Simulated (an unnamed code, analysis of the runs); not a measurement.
# From contact to tunnelling in a linear Rb chain, part 4 of 4

Wanted: the passage from contact to tunnelling in a linear Rb chain.

unnamed code; DFT PBE, plane waves, PAW; relaxation of a chain's period (the session's first sound run).

So far, conductance of the junction (G₀): step 4 (transmission, stretch of the bond -0.2 Å) 0.998; step 5 (stretch of the bond 0.3 Å) 0.994; step 7 (stretch of the bond 0.7 Å) 0.962; step 8 (stretch of the bond 1.2 Å) 0.876; step 9 (stretch of the bond 1.8 Å) 0.706.

## (11) Transmission between the leads, stretch of the bond 2.5 Å

This step: DFT PBE, plane waves, PAW; transmission of a junction in a chain (unnamed code).

The bond is now opened by 2.5 Å, the other bonds kept.

The cell differs from the one that the last finished run ended in (c 56.019 → 56.719 Å).

File input.yaml:

```yaml
crystal:
  lattice:
    - [12.0, 0.0, 0.0]
    - [0.0, 12.0, 0.0]
    - [0.0, 0.0, 56.719166746]
  atoms:
    - { symbol: Rb, position: [0.5, 0.5, 0.0] }
    - { symbol: Rb, position: [0.5, 0.5, 0.079660266] }
    - { symbol: Rb, position: [0.5, 0.5, 0.159320531] }
    - { symbol: Rb, position: [0.5, 0.5, 0.238980797] }
    - { symbol: Rb, position: [0.5, 0.5, 0.318641063] }
    - { symbol: Rb, position: [0.5, 0.5, 0.398301329] }
    - { symbol: Rb, position: [0.5, 0.5, 0.522038406] }
    - { symbol: Rb, position: [0.5, 0.5, 0.601698671] }
    - { symbol: Rb, position: [0.5, 0.5, 0.681358937] }
    - { symbol: Rb, position: [0.5, 0.5, 0.761019203] }
    - { symbol: Rb, position: [0.5, 0.5, 0.840679469] }
    - { symbol: Rb, position: [0.5, 0.5, 0.920339734] }
kpoints:
  mp_grid: { grid: [1, 1, 3] }
scf:
  occupations: { method: fermi_dirac, width: 0.05 }
hamiltonian:
  xc: pbe
output:
  transmission:
    e_range: [-2, 2]
    de: 0.035
    kmesh: [1, 1]
    reduced_basis: true
    leads: [[11, 0]]
  dos: { projected: true, e_range: [-4, 3] }
  write_potential: true
  write_density: true
  volumetric_format: npy
```

Started as:

```console
$ dft run input.yaml --threads 8 --pin off --max-ram 16384MiB --backend cpu --events-out ev --progress --plain --runs-dir out
```

Numbers of over 12 decimals in the logs are rounded to 6 here.

Output:

```text
[...]
Crystal: 12 atoms, lattice volume = 8167.560 Å³
Basis set: ecut = 420 eV, 159501 PW (Γ)
Bands: 66, of which v1, the nominal top of the filled ones, is band 54 counted from 1 (53 counted from 0)
Symmetry: 16 space group operations
[...]
k-points: 2 of 3
[...]
basis      : 1265 plane waves across, 71 finite elements along
  points     : 1, standing for a mesh of 1 x 1
[...]
filled         : 2.0 meV over the level at which it is neutral
    channels       : 1.000000e0 a spin
[...]
junction   : crystal 0 to crystal 0, -2.26 to 49.94 Å
    transmission   : 4.658277e-1 a spin
[...]
conductance    : 2.4762e13 S/m² at 300 K (2.4742e13 on every other energy)
[...]
resistance     : 2.1800e-2 Ω µm² beyond half of each lead's own
[key lines of the parts left out:]
SCF converged after 10 iterations
Free energy (F): -39203.135666 eV
Fermi energy:    -1.711225 eV
```

It took 4.4 min on 8 threads of Arm Neoverse V2, shared host; peak memory 6.5 GiB; 11 min of CPU time.

The conductance is 0.460 G₀, with 1 channel a spin open in the lead. The conductance is 0.65 times that of the last run that gave one. The lead's Hamiltonian steps by 1.6 meV, which the program lets pass, though it counts in the error estimate.

## (12) The open system, stretch of the bond 3.3 Å

The bond is now opened by 3.3 Å, the other bonds kept.

The cell differs from the one that the last finished run ended in (c 56.719 → 57.519 Å).

input.yaml, the sections that differ from step 11:

```yaml
crystal:
  lattice:
    - [12.0, 0.0, 0.0]
    - [0.0, 12.0, 0.0]
    - [0.0, 0.0, 57.519166746]
  atoms:
    - { symbol: Rb, position: [0.5, 0.5, 0.0] }
    - { symbol: Rb, position: [0.5, 0.5, 0.078552318] }
    - { symbol: Rb, position: [0.5, 0.5, 0.157104637] }
    - { symbol: Rb, position: [0.5, 0.5, 0.235656955] }
    - { symbol: Rb, position: [0.5, 0.5, 0.314209273] }
    - { symbol: Rb, position: [0.5, 0.5, 0.392761592] }
    - { symbol: Rb, position: [0.5, 0.5, 0.52868609] }
    - { symbol: Rb, position: [0.5, 0.5, 0.607238408] }
    - { symbol: Rb, position: [0.5, 0.5, 0.685790727] }
    - { symbol: Rb, position: [0.5, 0.5, 0.764343045] }
    - { symbol: Rb, position: [0.5, 0.5, 0.842895363] }
    - { symbol: Rb, position: [0.5, 0.5, 0.921447682] }
# kpoints, scf, hamiltonian, output: as in step 11
```

Output:

```text
[...]
Crystal: 12 atoms, lattice volume = 8282.760 Å³
Basis set: ecut = 420 eV, 161905 PW (Γ)
Bands: 66, of which v1, the nominal top of the filled ones, is band 54 counted from 1 (53 counted from 0)
Symmetry: 16 space group operations
[...]
k-points: 2 of 3
[...]
basis      : 1265 plane waves across, 72 finite elements along
  points     : 1, standing for a mesh of 1 x 1
[...]
filled         : 2.2 meV over the level at which it is neutral
    channels       : 1.000000e0 a spin
[...]
junction   : crystal 0 to crystal 0, -2.26 to 50.74 Å
    transmission   : 2.200076e-1 a spin
[...]
conductance    : 1.1639e13 S/m² at 300 K (1.1626e13 on every other energy)
[...]
resistance     : 6.7333e-2 Ω µm² beyond half of each lead's own
[key lines of the parts left out:]
SCF converged after 9 iterations
Free energy (F): -39203.104573 eV
Fermi energy:    -1.711357 eV
```

Run time: 4 min. Hardware: 8 threads; peak memory 6.7 GiB.

The transmission, one spin by energy, zero at the Fermi level:

| energy (eV) | transmission, one spin |
| --- | --- |
| -2.000 | 0 |
| -1.790 | 0 |
| -1.615 | 0 |
| -1.405 | 0 |
| -1.195 | 0 |
| -0.985 | 0 |
| -0.810 | 0 |
| -0.600 | 0.00201 |
| -0.390 | 0.0584 |
| -0.215 | 0.124 |
| -0.005 | 0.220 |
| 0.205 | 0.214 |
| 0.415 | 0.287 |
| 0.590 | 0.382 |
| 0.800 | 0.518 |
| 1.010 | 0.677 |
| 1.185 | 0.800 |
| 1.395 | 1.27 |
| 1.430 | 1.32 |
| 1.605 | 1.07 |
| 1.815 | 1.88 |

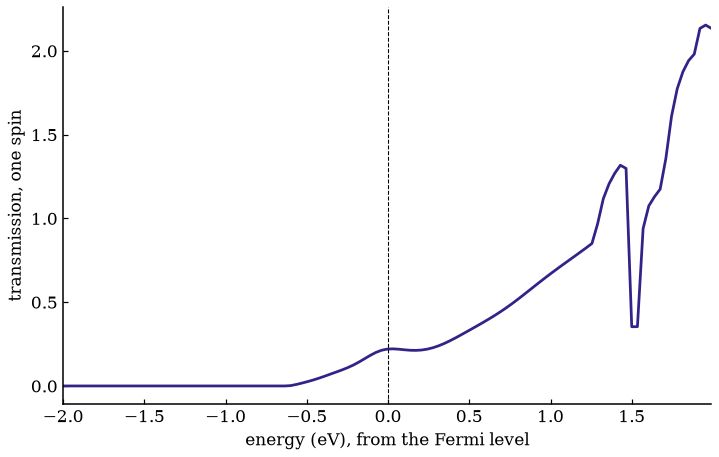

Transmission, one spin, plotted against energy.

The conductance is 0.216 G₀, with 1 channel a spin open in the lead. The conductance is 0.47 times that of the last run that gave one. The lead's Hamiltonian steps by 1.9 meV, which the program lets pass, though it counts in the error estimate.

## (13) The open system, stretch of the bond 4.2 Å

The bond is now opened by 4.2 Å, the other bonds kept.

The cell differs from the one that the last finished run ended in (c 57.519 → 58.419 Å).

input.yaml, the sections that differ from step 12:

```yaml
crystal:
  lattice:
    - [12.0, 0.0, 0.0]
    - [0.0, 12.0, 0.0]
    - [0.0, 0.0, 58.419166746]
  atoms:
    - { symbol: Rb, position: [0.5, 0.5, 0.0] }
    - { symbol: Rb, position: [0.5, 0.5, 0.077342149] }
    - { symbol: Rb, position: [0.5, 0.5, 0.154684298] }
    - { symbol: Rb, position: [0.5, 0.5, 0.232026447] }
    - { symbol: Rb, position: [0.5, 0.5, 0.309368596] }
    - { symbol: Rb, position: [0.5, 0.5, 0.386710745] }
    - { symbol: Rb, position: [0.5, 0.5, 0.535947106] }
    - { symbol: Rb, position: [0.5, 0.5, 0.613289255] }
    - { symbol: Rb, position: [0.5, 0.5, 0.690631404] }
    - { symbol: Rb, position: [0.5, 0.5, 0.767973553] }
    - { symbol: Rb, position: [0.5, 0.5, 0.845315702] }
    - { symbol: Rb, position: [0.5, 0.5, 0.922657851] }
# kpoints, scf, hamiltonian, output: as in step 12
```

Output:

```text
[...]
Crystal: 12 atoms, lattice volume = 8412.360 Å³
Basis set: ecut = 420 eV, 164491 PW (Γ)
Bands: 66, of which v1, the nominal top of the filled ones, is band 54 counted from 1 (53 counted from 0)
Symmetry: 16 space group operations
[...]
k-points: 2 of 3
[...]
basis      : 1265 plane waves across, 73 finite elements along
  points     : 1, standing for a mesh of 1 x 1
[...]
filled         : 2.3 meV over the level at which it is neutral
    channels       : 1.000000e0 a spin
[...]
junction   : crystal 0 to crystal 0, -2.26 to 51.64 Å
    transmission   : 7.225489e-2 a spin
[...]
conductance    : 3.8167e12 S/m² at 300 K (3.8121e12 on every other energy)
[...]
resistance     : 2.4342e-1 Ω µm² beyond half of each lead's own
[key lines of the parts left out:]
SCF converged after 9 iterations
Free energy (F): -39203.090177 eV
Fermi energy:    -1.712464 eV
```

Wall time 4.7 min (8 threads); peak memory 6.7 GiB; 12 min of CPU time.

Transmission, one spin against energy, zero at the Fermi level:

| energy (eV) | transmission, one spin |
| --- | --- |
| -2.000 | 0 |
| -1.790 | 0 |
| -1.615 | 0 |
| -1.405 | 0 |
| -1.195 | 0 |
| -0.985 | 0 |
| -0.810 | 0 |
| -0.600 | 5.0e-4 |
| -0.390 | 0.0157 |
| -0.215 | 0.0362 |
| -0.005 | 0.0723 |
| 0.205 | 0.0731 |
| 0.415 | 0.109 |
| 0.590 | 0.163 |
| 0.800 | 0.260 |
| 1.010 | 0.410 |
| 1.185 | 0.565 |
| 1.395 | 0.967 |
| 1.465 | 1.14 |
| 1.605 | 0.761 |
| 1.815 | 1.40 |

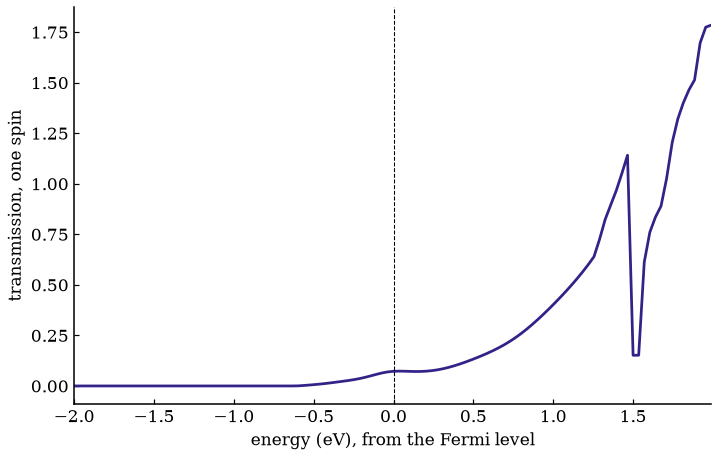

Transmission, one spin against energy.

The conductance is 0.0709 G₀, with 1 channel a spin open in the lead. The conductance is 0.33 times that of the last run that gave one. The lead's Hamiltonian steps by 2.1 meV, which the program lets pass, though it counts in the error estimate.

## (14) Side by side

Times are for 8 threads of Arm Neoverse V2, shared host. Results by setting:

| no. | stretch of the bond (Å) | conductance at 300 K (G₀) | time | memory (GiB) |
| --- | --- | --- | --- | --- |
| 1 | -0.2 | 0.9980 | 4 min | 6.3 |
| 2 | 0.3 | 0.9940 | 4.4 min | 6.3 |
| 3 | 0.7 | 0.9622 | 4.6 min | 6.3 |
| 4 | 1.2 | 0.8755 | 4.5 min | 6.4 |
| 5 | 1.8 | 0.7060 | 4.8 min | 6.5 |
| 6 | 2.5 | 0.4602 | 4.4 min | 6.5 |
| 7 | 3.3 | 0.2163 | 4 min | 6.7 |
| 8 | 4.2 | 0.07093 | 4.7 min | 6.7 |

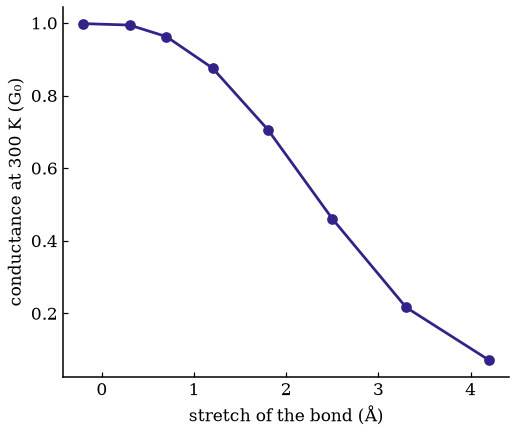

The series as plots.

The runs together. The transmission by energy, zero at the Fermi level:

| energy (eV) | -0.2 | 0.3 | 1.2 | 1.8 | 3.3 | 4.2 |
| --- | --- | --- | --- | --- | --- | --- |
| -2.000 | 0 | 0 | 0 | 0 | 0 | 0 |
| -1.510 | 0 | 0 | 0 | 0 | 0 | 0 |
| -0.985 | 0 | 0 | 0 | 0 | 0 | 0 |
| -0.495 | 0.976 | 0.938 | 0.413 | 0.196 | 0.0261 | 0.00672 |
| -0.005 | 0.998 | 0.994 | 0.878 | 0.711 | 0.220 | 0.0723 |
| 0.485 | 0.999 | 0.997 | 0.923 | 0.800 | 0.324 | 0.128 |
| 1.010 | 1.000 | 1.000 | 0.986 | 0.952 | 0.677 | 0.410 |
| 1.430 | 2.96 | 2.93 | 2.32 | 1.94 | 1.32 | 1.05 |
| 1.500 | 1.97 | 1.94 | 1.41 | 1.04 | 0.353 | 0.152 |
| 1.920 | 4.70 | 4.59 | 3.49 | 3.02 | 2.13 | 1.70 |

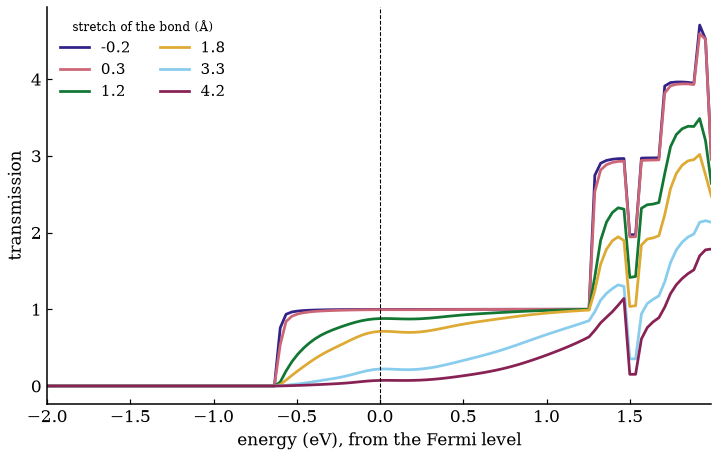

Transmission against energy.

## (15) The trend

This step: exponential fit of the tunnelling conductance (analysis of the runs above).

A straight line through the logarithm tests for exponential decay.

The conductance of the junction by stretch of one bond:

| stretch of one bond (Å) | conductance of the junction (G₀) |
| --- | --- |
| 1.800 | 0.706 |
| 2.500 | 0.460 |
| 3.300 | 0.216 |
| 4.200 | 0.0709 |

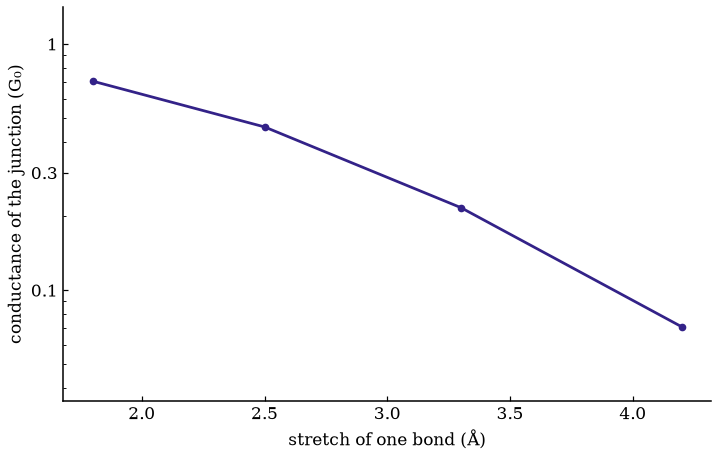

Conductance of the junction against stretch of one bond.

Least-squares line through the logarithm of the conductance of the junction (ln values against stretch of one bond). The fit:

| slope | intercept | r.m.s. residual | points |
| --- | --- | --- | --- |
| -0.9638 | 1.518 | 0.1238 | 4 |

By hand, from the two widest gaps: β = ln(0.216 / 0.0709) / 0.9 Å = 1.24 per Å. With G ∝ exp(−2κd), κ = 0.619 Å⁻¹, and a flat barrier of ħ²κ²/2m = 3.81 eV·Å² × κ² = 1.46 eV would give it.

## (16) The same system on other settings

This step: DFT PBE, plane waves, PAW; transmission of a junction in a chain; changed: output.transmission.reduced_basis = false (unnamed code).

The atoms of the transmission run (1.2 Å) are kept and the input is varied, to see whether the result depends on it.

File input.yaml:

```yaml
crystal:
  lattice:
    - [12.0, 0.0, 0.0]
    - [0.0, 12.0, 0.0]
    - [0.0, 0.0, 55.419166746]
  atoms:
    - { symbol: Rb, position: [0.5, 0.5, 0.0] }
    - { symbol: Rb, position: [0.5, 0.5, 0.081528903] }
    - { symbol: Rb, position: [0.5, 0.5, 0.163057807] }
    - { symbol: Rb, position: [0.5, 0.5, 0.24458671] }
    - { symbol: Rb, position: [0.5, 0.5, 0.326115614] }
    - { symbol: Rb, position: [0.5, 0.5, 0.407644517] }
    - { symbol: Rb, position: [0.5, 0.5, 0.510826579] }
    - { symbol: Rb, position: [0.5, 0.5, 0.592355483] }
    - { symbol: Rb, position: [0.5, 0.5, 0.673884386] }
    - { symbol: Rb, position: [0.5, 0.5, 0.75541329] }
    - { symbol: Rb, position: [0.5, 0.5, 0.836942193] }
    - { symbol: Rb, position: [0.5, 0.5, 0.918471097] }
kpoints:
  mp_grid: { grid: [1, 1, 3] }
scf:
  occupations: { method: fermi_dirac, width: 0.05 }
hamiltonian:
  xc: pbe
output:
  transmission:
    e_range: [-2, 2]
    de: 0.035
    kmesh: [1, 1]
    reduced_basis: false
    leads: [[11, 0]]
  dos: { projected: true, e_range: [-4, 3] }
  write_potential: true
  write_density: true
  volumetric_format: npy
```

Output:

```text
Engine: dft, aarch64-unknown-linux-gnu
Pseudopotentials: kind: paw
Pseudopotential: Rb, paw, valence charge 9, recommended cutoff 420 eV (normal), Rb.paw
Functional definition: PBE
  parameter kappa = 0.804
  parameter beta = 0.066725
  exchange = pbe_x(kappa = kappa, mu = beta*pi^2/3)
  correlation = pbe_c(beta = beta)
Crystal: 12 atoms, lattice volume = 7980.360 Å³
Basis set: ecut = 420 eV, 155929 PW (Γ)
Bands: 66, of which v1, the nominal top of the filled ones, is band 54 counted from 1 (53 counted from 0)
Symmetry: 16 space group operations
Space group: P4/mmm (ITA 123), of the structure as read, at distance tolerance 2.0e-4 Å
k-points: 2 of 3
Non-local potential: Rb, projectors of the file, l = 0: 3, l = 1: 2, l = 2: 2
PAW form: soft (Blöchl's): semilocal exchange-correlation on the pseudo side does not see the compensation charge
PAW one-centre angular grid: Rb, 110 points (default); XC on 64 Gauss nodes
Initial density: superposition of atomic densities (neutral atoms: chi_scale 0, normalization atom), corrected by the library's trained network
Initial wavefunctions: pseudopotential atomic-orbital guess
Functional: x = pbe(κ = 0.804, μ = 0.219515), c = pbe(β = 0.066725)
SCF iter   1: F=—  HF=-39203.229313 eV  |F-HF|=—  |Δ(HF+E_count)|=         —  Δρ=2.12e-4  dr2=2.14e-2  ethr=1.77e-3  ⟨swp⟩=11.5  Hψ=568  notcnv=0
preconditioner: auto → LDOS  [metal: Δε(μ)=0.051 eV  Ē_g=1.384 eV  σ=0.050 eV  W_gap=0.25  n_scr=330 (ndim 8)  ℏωp=1.4 eV  f_vac=0.678  D(μ)=10.80/eV (n_scr^D=8)  β→1.0]
SCF iter   2: F=—  HF=-39203.240597 eV  |F-HF|=—  |Δ(HF+E_count)|=   1.13e-2  Δρ=1.35e-4  dr2=2.07e-3  ethr=1.99e-5  ⟨swp⟩=2.5  Hψ=261  notcnv=0
SCF iter   3: F=—  HF=-39203.242110 eV  |F-HF|=—  |Δ(HF+E_count)|=   1.51e-3  Δρ=8.47e-5  dr2=1.23e-3  ethr=1.91e-6  ⟨swp⟩=3.0  Hψ=250  notcnv=0
SCF iter   4: F=—  HF=-39203.241996 eV  |F-HF|=—  |Δ(HF+E_count)|=   1.14e-4  Δρ=1.71e-5  dr2=4.73e-5  ethr=1.14e-6  ⟨swp⟩=2.0  Hψ=217  notcnv=0
SCF iter   5: F=—  HF=-39203.242342 eV  |F-HF|=—  |Δ(HF+E_count)|=   3.46e-4  Δρ=4.76e-6  dr2=4.10e-6  ethr=4.38e-8  ⟨swp⟩=3.0  Hψ=225  notcnv=0
SCF iter   6: F=—  HF=-39203.242346 eV  |F-HF|=—  |Δ(HF+E_count)|=   3.59e-6  Δρ=2.25e-6  dr2=8.10e-7  ethr=3.80e-9  ⟨swp⟩=2.5  Hψ=226  notcnv=0
SCF iter   7: F=-39203.242346 eV  HF=-39203.242346 eV  |F-HF|=6.40e-9  |Δ(HF+E_count)|=   4.90e-8  Δρ=6.26e-7  dr2=9.00e-8  ethr=9.26e-11  ⟨swp⟩=127.0  Hψ=1221  notcnv=0
SCF 1 converged in 7 iterations: F = -39203.242346 eV  dr2 = 9.00e-8
[...]
transmission: 9 of 89 steps passed
transmission: 18 of 89 steps passed
[...]
transmission: 45 of 89 steps passed
```

It took 53 min on 8 threads; peak memory 11 GiB.

The run was cut off at the time limit after its SCF cycle had converged; no result of it is taken.

## (17) Summary of results

| Property | Result |
| --- | --- |
| conductance, bond stretched by -0.2 Å | 0.998 G₀ |
| conductance, bond stretched by 0.3 Å | 0.994 G₀ |
| conductance, bond stretched by 0.7 Å | 0.962 G₀ |
| conductance, bond stretched by 1.2 Å | 0.876 G₀ |
| conductance, bond stretched by 1.8 Å | 0.706 G₀ |
| conductance, bond stretched by 2.5 Å | 0.460 G₀ |
| conductance, bond stretched by 3.3 Å | 0.216 G₀ |
| conductance, bond stretched by 4.2 Å | 0.0709 G₀ |
| mean slope of −ln G over the 4 widest gaps | 0.96 per Å, one decade in 2.39 Å |

In words: The conductance falls from 0.998 G₀ to 0.0709 G₀ as the bond goes from -0.2 to 4.2 Å of stretch. The fit over the 4 widest gaps begins near contact or bends, so its slope of 0.96 per Å is a mean and no vacuum decay constant. The other bonds were kept at the relaxed length, so the jump to contact of a real chain is absent. Transport is coherent and elastic here: the atoms are frozen, so scattering by vibrations plays no part. The lead's cell of one atom keeps the chain straight and evenly spaced; a zigzag or dimerised form may lie lower.

[Logs are printed without paths, hosts, clocks, repeated set-up lines and the standing remarks that a program may print on its own settings, such as how far it seeks lower states.]

[Hosts, paths, dates, database ids (printed as entryN), source tags and the programs' standing remarks are cut or masked in the printed files.]
